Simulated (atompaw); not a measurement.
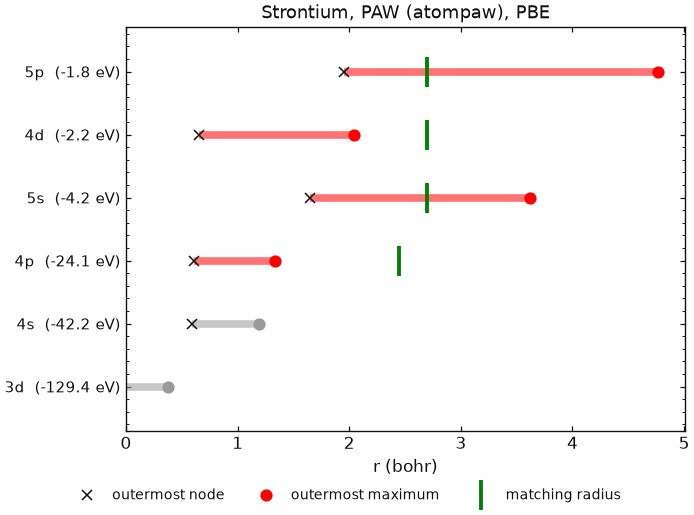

Fig. 1: Outer shells of the all-electron reference atom: each bar runs from the outermost node (or the nucleus) to the outermost maximum of u(r); the tick is the radius chosen for the pseudo-wave. Shells without a tick have no pseudo-wave of their own. Levels, nodes and maxima are from ld1.x, scalar-relativistic.

- Radii against the shells: 4p: 2.45 bohr, outside the maximum; 5s: 2.70 bohr, between node and maximum; 4d: 2.70 bohr, outside the maximum; 5p: 2.70 bohr, between node and maximum.

# Run report: Sr, pseudopotential generation

- system: strontium (Sr, Z = 38), core [Ar] 3d10 4s2, reference valence 4p6 4d0 5s1 5p1, valence charge 8.
- method: PAW (atompaw) potential, PBE, scalar-relativistic, made with atompaw 4.2.0.5

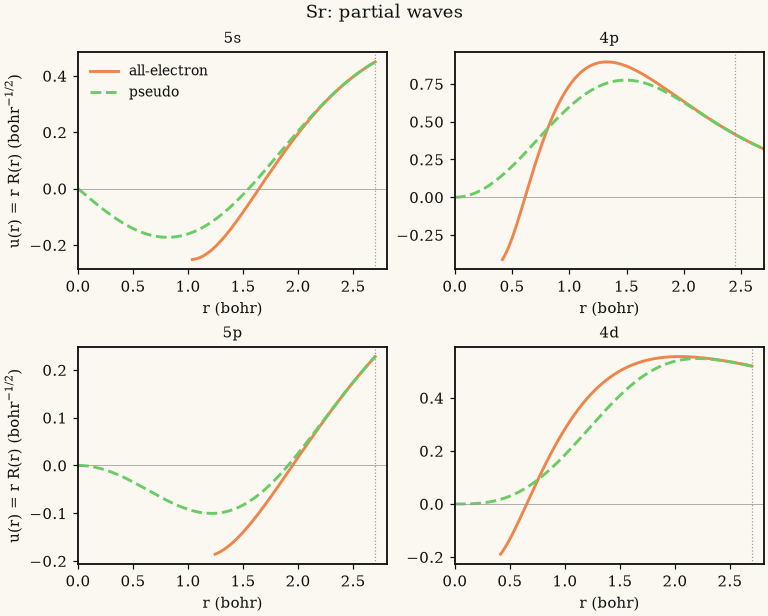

Fig. 2: Partial waves u(r) = r R(r), all-electron (solid) and pseudo (dashed). Dotted lines mark the matching radii. The innermost oscillations of some all-electron curves aren't drawn. Pseudo-waves: 5s has a node at about 1.6 bohr; 4p has no node; 5p has a node at about 1.9 bohr; 4d has no node. A node in 5p is allowed, since a lower shell of the same l is also in the valence. The node in 5s is a flaw: the lowest valence state of a channel should be nodeless.

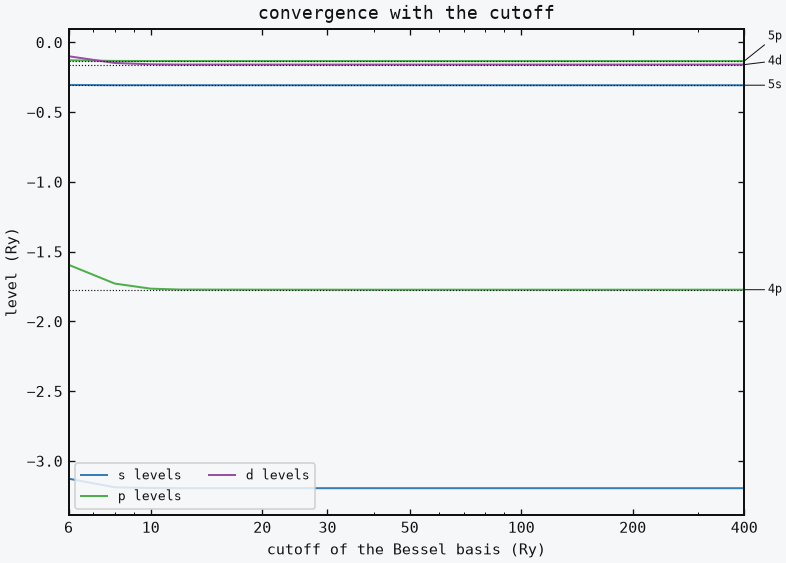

Fig. 3: The pseudo-atom Hamiltonian at the reference potential is diagonalised in spherical Bessel functions (20 bohr box) up to the cutoff. Curves: the lowest levels of each channel that holds a bound state. Dotted lines: the all-electron valence levels.

- Ghost states: ghost state below the valence levels: s at -43.5 eV. A ghost is a state of the pseudo-atom that lies below a valence level of its channel, or is bound in a channel without one, and matches no all-electron valence level; bound levels above the valence ones can be real empty states. The s ghost lies close to the 4s core level of the all-electron atom (-3.10 Ry), so the potential binds a state that should have stayed in the core. In Ry: s -3.20.
- All-electron valence levels: 5s: -0.31 Ry; 4p: -1.77 Ry; 5p: -0.13 Ry; 4d: -0.16 Ry.
- Onset of the ghost: the lowest s curve lies clearly below the lowest valence level of its channel already at the lowest cutoff, 6 Ry, and ends at -3.20 Ry.

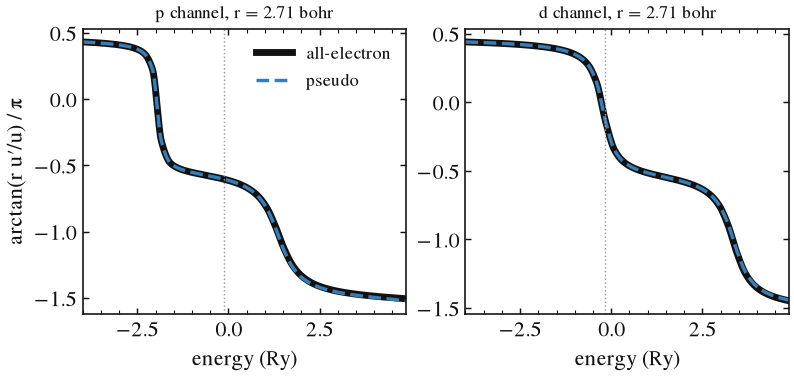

Fig. 4: Unwrapped phase arctan(r u′/u) in units of π against energy, all-electron (solid) and pseudo (dashed); the pseudo phase is matched to the all-electron one at the reference energy. Here u = r R(r). The dotted line marks the reference energy of the channel. Not drawn: s: not judged, the stored energies step over a narrow level.

- Poles, where the radial function vanishes at the test radius: p: all-electron at -1.5 and 4.6 Ry, pseudo at -1.5 and 4.2 Ry; d: all-electron at 0.8 Ry, pseudo at 0.8 Ry.
- Range over which the phases agree within 0.05 rad: p: up to about 4.9 Ry; d: over the whole range drawn. The potential isn't sound: its ghost test gives ghost state below the valence levels: s at -43.5 eV.

Input and output of the run follow.

**The input**
```
Sr 38
GGA-PBE scalarrelativistic loggrid 1500 logderivrange -4 5 226
5 5 4 0 0 0
5 0 1
5 1 1
4 2 0
0 0 0
c
c
c
c
v
c
c
v
v
c
v
2
2.70 2.10 2.65 2.20
y
0.9
n
n
y
1.9
n
custom polynom vanderbiltortho besselshape
3 1 troulliermartins
2.70
2.70
2.45
2.70
2.70
2.70
```

The lines that ask for output files, and the closing END, are left off the end of the input.

Command:
```bash
atompaw < Sr.input > Sr.log
```

**Output**
```
 Completed calculations for Sr (AE)

 Exchange-correlation type: GGA, Perdew-Burke-Ernzerhof

 Radial integration grid is logarithmic
 r0 =   2.2442991E-04 h =   8.5283366E-03   n =      1500 rmax =   8.0000000E+01

 Scalar relativistic calculation

 AEatom converged in  37 iterations
   nz     =  38.00
   delta  =       7.350675149537E-15

 All Electron Orbital energies:
  n  l      occupancy      energy
  1  0      2.0000000E+00 -1.1714780E+03
  2  0      2.0000000E+00 -1.5871152E+02
  3  0      2.0000000E+00 -2.4631734E+01
  4  0      2.0000000E+00 -3.1034073E+00
  5  0      1.0000000E+00 -3.0726833E-01
  2  1      6.0000000E+00 -1.4103232E+02
  3  1      6.0000000E+00 -1.8926277E+01
  4  1      6.0000000E+00 -1.7726414E+00
  5  1      1.0000000E+00 -1.3417261E-01
  3  2      1.0000000E+01 -9.5082372E+00
  4  2      0.0000000E+00 -1.5954021E-01

 Total energy
   Total                    :    -6358.81678984079554

 ---
 Completed calculations for Sr (SC)

 Exchange-correlation type: GGA, Perdew-Burke-Ernzerhof

 Radial integration grid is logarithmic
 r0 =   2.2442991E-04 h =   8.5283366E-03   n =      1500 rmax =   8.0000000E+01

 Scalar relativistic calculation

 SCatom converged in   5 iterations
   nz     =  38.00
   delta  =       1.105663310868E-14

 Valence Electron Orbital energies:
  n  l      occupancy      energy
   5  0      1.0000000E+00 -3.0726833E-01
   4  1      6.0000000E+00 -1.7726414E+00
   5  1      1.0000000E+00 -1.3417261E-01
   4  2      0.0000000E+00 -1.5954020E-01

 Total energy
   Total                    :    -6358.81678986151019
   Valence                  :     -237.99739158634009

 PAW parameters:
       lmax =            2
         rc =    2.7079636743545499
        irc =         1103
   rc_shape =    2.1145709358739251
    rc_vloc =    2.6621627113965549
    rc_core =    2.2066996720259850
   Vloc: Norm-conserving Troullier-Martins with l= 3;e=   1.0000E+00
   Projector type: polynomial pseudization + Vanderbilt ortho.
   Bessel compensation charge shape zeroed at   2.1146E+00

 Number of basis functions     6
 No.   n  nodes  l      Energy         Cp coeff         Occ
  1    5    4    0   -0.3072683E+00  0.5297216E+02  0.1000000E+01
  2  999    5    0    0.9000000E+00  0.6344369E+01  0.0000000E+00
  3    4    2    1   -0.1772641E+01  0.1489952E+01  0.6000000E+01
  4    5    3    1   -0.1341726E+00  0.5765946E+02  0.1000000E+01
  5    4    1    2   -0.1595402E+00  0.9848206E+00  0.0000000E+00
  6  999    2    2    0.1900000E+01  0.3542472E+00  0.0000000E+00

 Eigenvalues of overlap operator (in the basis of projectors):
    1        1.17738310E+00
    2        2.38293952E+00
    3        5.14199620E+00
    4        5.20313364E+01
    5        1.20053860E+02
    6        1.40901574E+03

 Orbital leakage outside PAW augmentation regions
   orb  is_core?  %out_of_sphere
   1 0    T           0.00
   2 0    T           0.00
   3 0    T           0.00
   4 0    T           1.21
   5 0    F          87.09
   2 1    T           0.00
   3 1    T           0.00
   4 1    F           4.44
   5 1    F          95.86
   3 2    T           0.00
   4 2    F          53.63

 Summary of PAW energies
   Total valence energy     :   -237.99739076640793
   Smooth energy            :     16.73086443545985
   One center               :   -254.72825520186777
   Smooth kinetic           :     10.64646793247689
   Vloc energy              :     -2.53543673480194
   Smooth exch-corr         :     -5.51157655195634
   One-center xc            :   -204.25292558361431
```

**Key numbers**

- outcome: generated, with a ghost state
- cutoffs needed: 12 Ry and 25 Ry (the cutoffs, on a coarse ladder, from which the occupation-weighted sum of valence levels, in a spherical-Bessel basis at the reference potential, stays within 10 and 1 mRy of its value at 400 Ry); ghost states and empty shells don't enter this sum
- ghost test: ghost state below the valence levels: s at -43.5 eV (spherical-Bessel basis up to 400 Ry, 20 bohr box)
- lowest eigenvalue of the overlap operator S in a Bessel basis (separate test): 0.55 (s channel)
- overlap eigenvalues printed by atompaw (projector basis): 1.18, 2.38, 5.14, 52, 120, 1.41e+03
- share of each valence orbital outside the PAW sphere: 5s 87 %, 4p 4 %, 5p 96 %, 4d 54 %
- range over which the phases arctan(r u′/u) at the test radius agree within 0.05 rad (a looser test near the poles than one of phase shifts): p: up to about 4.9 Ry; d: over the whole range computed; s: not judged, the stored energies step over a narrow level
- valence energy, all-electron and PAW: −237.9974 and −237.9974 Ry
- hardware: 1 CPU thread, shared host
- wall time: 7 s

**Notes**

The potential has a bound ghost state, so it can't be used as it stands.
